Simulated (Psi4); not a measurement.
# N$_{2}$O: single-point calculation

System: N$_{2}$O.
Method: PBE0/def2-SVP, RKS (Psi4 1.11).

The geometry comes from this level: PBE0-D4/def2-TZVP.

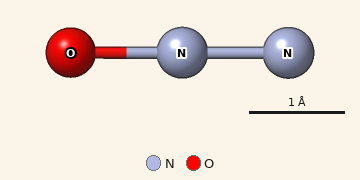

**Figure 1.** The input geometry (ball-and-stick view, seen on its broad side). Bond lengths as drawn: N–N 1.12 Å and N–O 1.17 Å.

Input (input.dat)
```
memory 1600 mb

molecule {
  0 1
  N     -0.511700     1.001300    -0.167900
  N     -0.008400     0.016500    -0.002800
  O      0.520100    -1.017800     0.170700
  symmetry c1
  no_reorient
  no_com
}

set basis def2-SVP
set reference rks
set puream true
set e_convergence 1e-09
set d_convergence 1e-08
set scf_type pk
set dft_radial_points 99
set dft_spherical_points 590

result, w = energy('pbe0', return_wfn=True)
```

Machine: 1 thread of AMD EPYC (Zen 3), 192 GiB of memory available, shared host.

Launched with:
```bash
psi4 input.dat output.dat -n 1
```

Output
```
Psi4 1.11 release

   => Loading Basis Set <=

    Name: DEF2-SVP
    Role: ORBITAL
    Keyword: BASIS

         ---------------------------------------------------------
                                   SCF
                              RKS Reference
                        1 Threads,   1525 MiB Core
         ---------------------------------------------------------

  ==> Geometry <==

    Molecular point group: c1
    Full point group: C1

    Geometry (in Angstrom), charge = 0, multiplicity = 1:

       Center              X                  Y                   Z               Mass
    ------------   -----------------  -----------------  -----------------  -----------------
         N           -0.511700000000     1.001300000000    -0.167900000000    14.003074004430
         N           -0.008400000000     0.016500000000    -0.002800000000    14.003074004430
         O            0.520100000000    -1.017800000000     0.170700000000    15.994914619570

  Running in c1 symmetry.

  Rotational constants: A = 390966970.56939  B =      0.42712  C =      0.42712 [cm^-1]
  Rotational constants: A = 11720894910381.12109  B =  12804.82837  C =  12804.82835 [MHz]
  Nuclear repulsion =   61.347861729966482

  Charge       = 0
  Multiplicity = 1
  Electrons    = 22
  Nalpha       = 11
  Nbeta        = 11

  ==> Algorithm <==

  SCF Algorithm Type is PK.
  DIIS enabled.
  MOM disabled.
  Fractional occupation disabled.
  Guess Type is SAD.
  Energy threshold   = 1.00e-09
  Density threshold  = 1.00e-08
  Integral threshold = 1.00e-12

  ==> Primary Basis <==

  Basis Set: DEF2-SVP
    Blend: DEF2-SVP
    Number of shells: 18
    Number of basis functions: 42
    Number of Cartesian functions: 45
    Spherical Harmonics?: true
    Max angular momentum: 2

  ==> DFT Potential <==

   => LibXC <=

    Version 7.1.2

   => Composite Functional: PBE0 <=

    PBE0 Hyb-GGA Exchange-Correlation Functional

    Deriv               =              1
    GGA                 =           TRUE
    Meta                =          FALSE

    Exchange Hybrid     =           TRUE
    MP2 Hybrid          =          FALSE

   => Exchange Functionals <=

    0.7500   Perdew, Burke & Ernzerhof

   => Exact (HF) Exchange <=

    0.2500               HF

   => Correlation Functionals <=

    1.0000   Perdew, Burke & Ernzerhof

   => LibXC Density Thresholds  <==

    XC_HYB_GGA_XC_PBEH:  1.00E-15

   => Molecular Quadrature <=

    Radial Scheme          =       TREUTLER
    Pruning Scheme         =           NONE
    Nuclear Scheme         =       TREUTLER

    Blocking Scheme        =         OCTREE
    BS radius alpha        =              1
    Pruning alpha          =              1
    Radial Points          =             99
    Spherical Points       =            590
    Total Points           =         162738
    Total Blocks           =           1262
    Max Points             =            256
    Max Functions          =             42
    Weights Tolerance      =       1.00E-15

  ==> Integral Setup <==

  Using in-core PK algorithm.
   Calculation information:
      Number of atoms:                   3
      Number of AO shells:              18
      Number of primitives:             36
      Number of atomic orbitals:        45
      Number of basis functions:        42

      Integral cutoff                 1.00e-12
      Number of threads:                 1

  Performing in-core PK
  Using 816312 doubles for integral storage.
  We computed 14513 shell quartets total.
  Whereas there are 14706 unique shell quartets.

  ==> DiskJK: Disk-Based J/K Matrices <==

    J tasked:                  Yes
    K tasked:                  Yes
    wK tasked:                  No
    Memory [MiB]:              958
    Schwarz Cutoff:          1E-12

  Cached 100.0% of DFT collocation blocks in 0.181 [GiB].

  Minimum eigenvalue in the overlap matrix is 1.6601089894E-03.
  Reciprocal condition number of the overlap matrix is 4.4459846535E-04.
    Using symmetric orthogonalization.

  ==> Pre-Iterations <==

  SCF Guess: Superposition of Atomic Densities via on-the-fly atomic UHF (no occupation information).

   -------------------------
    Irrep   Nso     Nmo
   -------------------------
     A         42      42
   -------------------------
    Total      42      42
   -------------------------

  ==> Iterations <==

                        Total Energy        Delta E     RMS |[F,P]|

   @RKS iter SAD:  -184.12581413432264   -1.84126e+02   0.00000e+00
   @RKS iter   1:  -184.24806878950275   -1.22255e-01   1.08748e-02 ADIIS/DIIS
   @RKS iter   2:  -184.11808780070885    1.29981e-01   1.75158e-02 ADIIS/DIIS
   @RKS iter   3:  -184.30776960052413   -1.89682e-01   5.07603e-03 ADIIS/DIIS
   @RKS iter   4:  -184.32203197131753   -1.42624e-02   2.45626e-03 ADIIS/DIIS
   @RKS iter   5:  -184.32637174032260   -4.33977e-03   1.92978e-04 ADIIS/DIIS
   @RKS iter   6:  -184.32640076736408   -2.90270e-05   2.21678e-05 DIIS
   @RKS iter   7:  -184.32640112263400   -3.55270e-07   2.46630e-06 DIIS
   @RKS iter   8:  -184.32640112620615   -3.57215e-09   5.27828e-07 DIIS
   @RKS iter   9:  -184.32640112641513   -2.08985e-10   3.45101e-08 DIIS
   @RKS iter  10:  -184.32640112641613   -9.94760e-13   6.07995e-09 DIIS
  Energy and wave function converged.

  ==> Post-Iterations <==

   Electrons on quadrature grid:
      Ntotal   =   21.9999999712 ; deviation = -2.879e-08

    Orbital Energies [Eh]
    ---------------------

    Doubly Occupied:

       1A    -19.308492     2A    -14.620959     3A    -14.485515
       4A     -1.277376     5A     -1.116936     6A     -0.611705
       7A     -0.591840     8A     -0.591840     9A     -0.486299
      10A     -0.356780    11A     -0.356780

    Virtual:

      12A     -0.002146    13A     -0.002146    14A      0.149231
      15A      0.434370    16A      0.601770    17A      0.644760
      18A      0.644760    19A      0.646819    20A      0.801933
      21A      0.801933    22A      0.803181    23A      1.007532
      24A      1.007532    25A      1.074006    26A      1.189674
      27A      1.458240    28A      1.688403    29A      1.688403
      30A      1.792989    31A      1.792989    32A      2.242316
      33A      2.242316    34A      2.591456    35A      2.591456
      36A      2.635130    37A      2.635130    38A      2.800698
      39A      3.307993    40A      3.507306    41A      3.507306
      42A      3.988275

    Final Occupation by Irrep:
              A
    DOCC [    11 ]
    NA   [    11 ]
    NB   [    11 ]

  @RKS Final Energy:  -184.32640112641613

   => Energetics <=

    Nuclear Repulsion Energy =             61.3478617299664819
    One-Electron Energy =                -371.7681059376254780
    Two-Electron Energy =                 142.8605627800647540
    DFT Exchange-Correlation Energy =     -16.7667196988218947
    Empirical Dispersion Energy =           0.0000000000000000
    VV10 Nonlocal Energy =                  0.0000000000000000
    Total Energy =                       -184.3264011264161297

Computation Completed

Properties will be evaluated at   0.000000,   0.000000,   0.000000 [a0]

Properties computed using the SCF density matrix

 Multipole Moments:

 ------------------------------------------------------------------------------------
     Multipole            Electronic (a.u.)      Nuclear  (a.u.)        Total (a.u.)
 ------------------------------------------------------------------------------------

 L = 1.  Multiply by 2.5417464519 to convert [e a0] to [Debye]
 Dipole X            :         -0.9853932            0.9828466           -0.0025466
 Dipole Y            :          1.9284104           -1.9233633            0.0050472
 Dipole Z            :         -0.3234564            0.3225762           -0.0008802
 Magnitude           :                                                    0.0057213

 ------------------------------------------------------------------------------------

	total time  =          5 seconds =       0.08 minutes

    Psi4 run time: 0:00:05.68
```

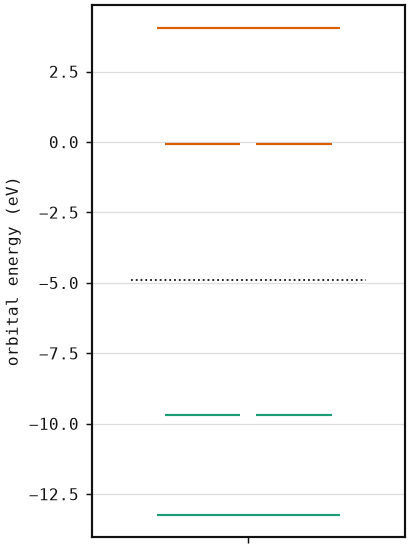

**Figure 2.** Orbital energies near the frontier; the dotted line parts filled from empty levels, and levels within 0.02 eV of each other stand side by side. Highest filled −9.71 eV, lowest empty −0.06 eV, 9.65 eV apart.

Key numbers

| quantity | value |
| --- | --- |
| outcome | converged |
| total energy | −184.326401 hartree |
| basis functions | 42 |
| HOMO | −9.71 eV |
| LUMO | −0.06 eV |
| dipole moment | 0.01 D |
| wall time | 7.2 s |
| peak memory | 0.39 GiB |
